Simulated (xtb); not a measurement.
**Energy and gradient calculation, with input and output: C$_{3}$H$_{4}$B**

C$_{3}$H$_{4}$B, multiplicity 2, computed with GFN0-xTB (xtb 6.7.1).

The geometry comes from this level: GFN2-xTB.

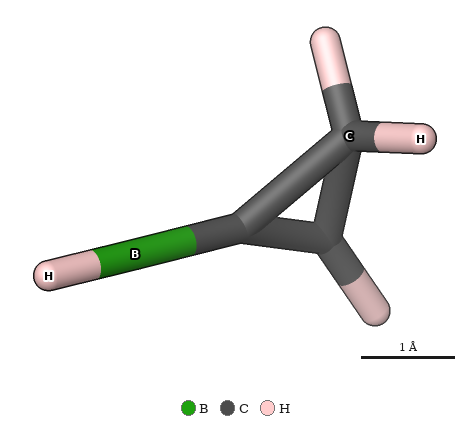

Fig. 1: The input geometry (stick view, seen at a tilt).

### The input (coord)
```
$coord
     -0.899434046277      2.622429634927     -2.018492062758  b
     -0.251106807440      0.870540133831     -0.182887694341  c
      0.329473749829     -0.053063509579      2.195653886941  c
      0.246325800345     -1.976162197566      0.237028347812  c
     -1.441105142640      4.059320688309     -3.542102647999  h
      1.439612259001      0.480595148015      3.781757715124  h
     -1.382788194434     -3.213101329701      0.091613922522  h
      1.959022381616     -2.790539670974     -0.562571467301  h
$end
```

### File xtb.inp
```
$chrg 0
$spin 1
$end
```

Run on 1 thread of AMD EPYC 7571, 176 GiB of memory available, shared host.

Run as:
```bash
xtb --grad -I xtb.inp --gfn 0 --parallel 1 -- coord | tee coord.out
```

### The program's output
```
* xtb version 6.7.1
   ID    Z sym.   atoms
    1    5 b      1
    2    6 c      2-4
    3    1 h      5-8

           -------------------------------------------------
          |                Calculation Setup                |
           -------------------------------------------------

          program call               : xtb --grad -I xtb.inp --gfn 0 --parallel 1 -- coord
          coordinate file            : coord
          omp threads                :                     1

           -------------------------------------------------
          |                 G F N 0 - x T B                 |
           -------------------------------------------------

      * Hamiltonian:
        H0-scaling (s, p, d)           2.000000    2.486800    2.270000
        zeta-weighting                 1.000000
      * Dispersion:
        s8                             2.850000
        a1                             0.800000
        a2                             4.600000
        s9                             0.000000
      * Repulsion:
        kExp                           1.500000
        rExp                           1.000000
      * Coulomb:
        alpha                          0.000000
        third order                    atomic
        anisotropic                    false
      * Polar bond correction:
        rad-shift                      0.053700
        strength                      -0.012900
        en-exp                         3.484700
        en-scale                       0.509700

          ...................................................
          :                      SETUP                      :
          :.................................................:
          :  # basis functions                  24          :
          :  # atomic orbitals                  24          :
          :  # shells                           16          :
          :  # electrons                        19          :
          :  electronic temp.          300.0000000     K    :
          :  accuracy                    1.0000000          :
          :  -> integral cutoff          0.2500000E+02      :
          :  -> integral neglect         0.1000000E-07      :
          ...................................................
  Checking positiv definite overlap ...  done.

         #    Occupation            Energy/Eh            Energy/eV
      -------------------------------------------------------------
         1        2.0000           -0.6421572             -17.4740
       ...           ...                  ...                  ...
         4        2.0000           -0.5470571             -14.8862
         5        2.0000           -0.5383831             -14.6501
         6        2.0000           -0.5190878             -14.1251
         7        2.0000           -0.4742550             -12.9051
         8        2.0000           -0.4568606             -12.4318
         9        2.0000           -0.4280586             -11.6481
        10        1.0000           -0.3286231              -8.9423 (HOMO)
        11                         -0.2654249              -7.2226 (LUMO)
        12                         -0.1726454              -4.6979
        13                         -0.1417070              -3.8560
        14                         -0.1112266              -3.0266
        15                         -0.0991465              -2.6979
       ...                                ...                  ...
        24                          0.8984647              24.4485
      -------------------------------------------------------------
                  HL-Gap            0.0631983 Eh            1.7197 eV
             Fermi-level            0.0000000 Eh            0.0000 eV

 EHT (total)                   0 d,  0 h,  0 min,  0.002 sec
 EHT setup                      ...        0 min,  0.000 sec (  3.524%)
 Coordination number            ...        0 min,  0.000 sec (  2.390%)
 EEQ model density              ...        0 min,  0.000 sec (  2.507%)
 D4 Dispersion                  ...        0 min,  0.000 sec (  7.560%)
 Integral evaluation            ...        0 min,  0.001 sec ( 26.707%)
 Cholesky factorization         ...        0 min,  0.000 sec (  1.257%)
 Zeroth order Hamiltonian       ...        0 min,  0.000 sec ( 10.986%)
 Gradient calculation           ...        0 min,  0.001 sec ( 37.951%)

         :::::::::::::::::::::::::::::::::::::::::::::::::::::
         ::                     SUMMARY                     ::
         :::::::::::::::::::::::::::::::::::::::::::::::::::::
         :: total energy              -9.724888212093 Eh    ::
         :: gradient norm              0.025038170296 Eh/a0 ::
         :: HOMO-LUMO gap              1.719712004674 eV    ::
         ::.................................................::
         :: H0 energy                 -9.898713509137 Eh    ::
         :: repulsion energy           0.192084079680 Eh    ::
         :: electrostat energy        -0.006926846529 Eh    ::
         :: -> Gsolv                   0.000000000000 Eh    ::
         ::    -> Gsasa                0.000000000000 Eh    ::
         ::    -> Gshift               0.000000000000 Eh    ::
         :: dispersion energy         -0.001582873142 Eh    ::
         :: short-range corr.         -0.009749062964 Eh    ::
         :: add. restraining           0.000000000000 Eh    ::
         :: total charge               0.000000000000 e     ::
         :::::::::::::::::::::::::::::::::::::::::::::::::::::

           -------------------------------------------------
          |                Property Printout                |
           -------------------------------------------------

    * Orbital Energies and Occupations

         #    Occupation            Energy/Eh            Energy/eV
      -------------------------------------------------------------
         1        2.0000           -0.6421572             -17.4740
         2        2.0000           -0.5996122             -16.3163
         3        2.0000           -0.5795735             -15.7710
         4        2.0000           -0.5470571             -14.8862
         5        2.0000           -0.5383831             -14.6501
         6        2.0000           -0.5190878             -14.1251
         7        2.0000           -0.4742550             -12.9051
         8        2.0000           -0.4568606             -12.4318
         9        2.0000           -0.4280586             -11.6481
        10        1.0000           -0.3286231              -8.9423 (HOMO)
        11                         -0.2654249              -7.2226 (LUMO)
        12                         -0.1726454              -4.6979
        13                         -0.1417070              -3.8560
        14                         -0.1112266              -3.0266
        15                         -0.0991465              -2.6979
        16                         -0.0894525              -2.4341
        17                         -0.0612450              -1.6666
        18                          0.0014954               0.0407
        19                          0.1046839               2.8486
        20                          0.2232853               6.0759
        21                          0.2806628               7.6372
       ...                                ...                  ...
        24                          0.8984647              24.4485
      -------------------------------------------------------------
                  HL-Gap            0.0631983 Eh            1.7197 eV
             Fermi-level            0.0000000 Eh            0.0000 eV

     #   Z          covCN         q      C6AA      α(0)
     1   5 b        1.853     0.002    55.995    14.820
     2   6 c        2.861    -0.041    30.586     9.036
     3   6 c        2.887    -0.173    34.246     9.564
     4   6 c        3.802    -0.102    25.131     7.224
     5   1 h        0.946     0.037     2.484     2.464
     6   1 h        0.927     0.116     1.643     2.004
     7   1 h        0.925     0.082     1.955     2.187
     8   1 h        0.925     0.077     2.006     2.215

 Mol. C6AA /au·bohr⁶  :        867.248979
 Mol. C8AA /au·bohr⁸  :      23882.788768
 Mol. α(0) /au        :         49.514192

Wiberg/Mayer (AO) data.
largest (>0.10) Wiberg bond orders for each atom

 ---------------------------------------------------------------------------
     #   Z sym  total        # sym  WBO       # sym  WBO       # sym  WBO
 ---------------------------------------------------------------------------
     1   5 b    2.759 --     2 c    1.523     5 h    0.932     3 c    0.199
     2   6 c    3.795 --     1 b    1.523     3 c    1.387     4 c    0.870
     3   6 c    3.605 --     2 c    1.387     4 c    1.027     6 h    0.970
                             1 b    0.199
     4   6 c    3.929 --     3 c    1.027     7 h    0.971     8 h    0.969
                             2 c    0.870
     5   1 h    0.935 --     1 b    0.932
     6   1 h    0.996 --     3 c    0.970
     7   1 h    0.998 --     4 c    0.971
     8   1 h    0.990 --     4 c    0.969
 ---------------------------------------------------------------------------

Topologies differ in total number of bonds
Writing topology from bond orders to xtbtopo.mol

 dipole moment from electron density (au)
     X       Y       Z
  -0.2327   0.9088  -1.3456  total (Debye):    4.169

           -------------------------------------------------
          | TOTAL ENERGY               -9.724888212093 Eh   |
          | GRADIENT NORM               0.025038170296 Eh/α |
          | HOMO-LUMO GAP               1.719712004674 eV   |
           -------------------------------------------------

------------------------------------------------------------------------
------------------------------------------------------------------------
 total:
 *  cpu-time:     0 d,  0 h,  0 min,  0.019 sec
 * ratio c/w:     1.000 speedup
 SCF:
 *  cpu-time:     0 d,  0 h,  0 min,  0.002 sec
 * ratio c/w:     0.999 speedup
```

### Standard error
```
normal termination of xtb
```

### Key numbers

| quantity | value |
| --- | --- |
| outcome | converged |
| electrons treated | 19 |
| total energy | −9.724888 hartree |
| dispersion energy | −0.001583 hartree |
| basis functions | 24 |
| largest force | 0.885 eV/Å |
| dipole moment | 4.17 D |
| peak memory | 0.068 GiB |
